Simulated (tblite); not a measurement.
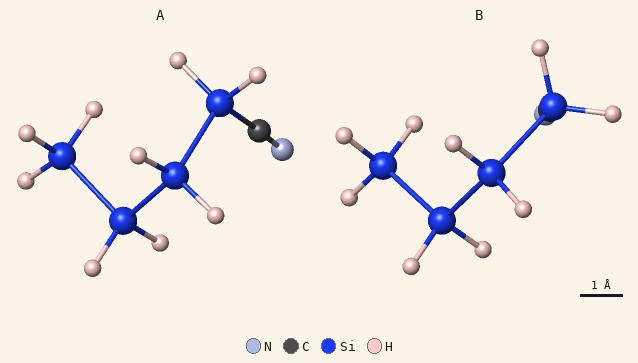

Two geometries of CH9NSi4, drawn at one scale. One is the start of a relaxation, the other its converged end. Style: ball-and-stick. Shown from a free direction.

Computed with GFN2-xTB geometry optimisation, gas phase in tblite. 

Which one is relaxed?

Structure B is the relaxed one. After 164 geometry steps the energy has fallen by 5.89 kcal/mol. The atom that moves furthest after the best rigid fit is the N atom (1.62 Å). By element the largest moves are N 1.62 Å, H 1.49 Å, C 0.86 Å, Si 0.49 Å. Among the contacts that change: Si–Si 2.283 → 2.323 Å, H–Si 1.491 → 1.464 Å, Si–Si 2.305 → 2.329 Å, Si–Si 2.297 → 2.314 Å. Bond angles that change, for instance: C–Si–H 111.7° → 102.9°, Si–Si–H 109.8° → 118.3°, C–Si–H 111.2° → 102.9°. Among other motions, groups turn about Si–Si by about 55°. The run took 1.2 s on 1 thread of Arm Neoverse V2 (shared host).
